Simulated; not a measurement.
# PbS seen along its three axes

PbS (space group P6₃/mmc, No. 194), with a = 4.068 Å and c = 7.269 Å. Cell and atoms were relaxed with PBEsol.

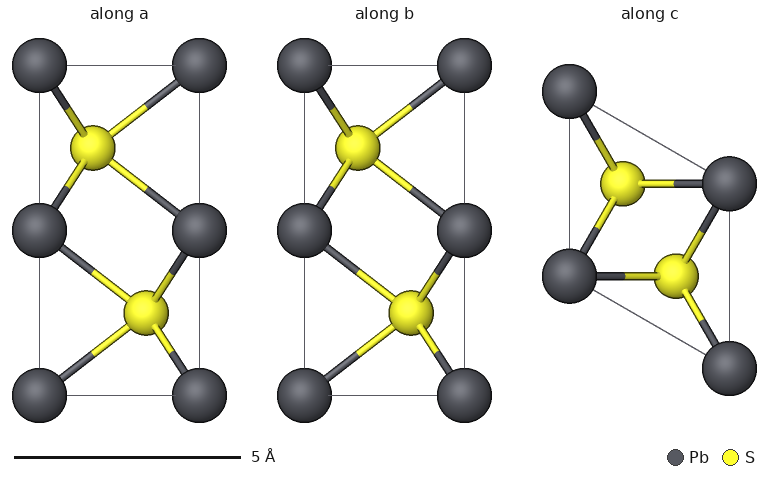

Down c the outline of the cell is a rhombus with angles of 60° and 120°, 4.07 Å on a side. The other two views show the cell's height c = 7.27 Å.

Atoms that lie behind one another merge in such a view: the 14 balls drawn show at 8 places down a, 8 places down b and 6 places down c.

The structure was constructed for the calculation and doesn't come from an experiment.

The run (cell relaxation, PBEsol, PbS, 4 atoms, k-mesh 12×12×6, cutoff 420 eV) took 7.9 s on 4 threads of Intel Xeon 6975P-C (Granite Rapids), shared host.
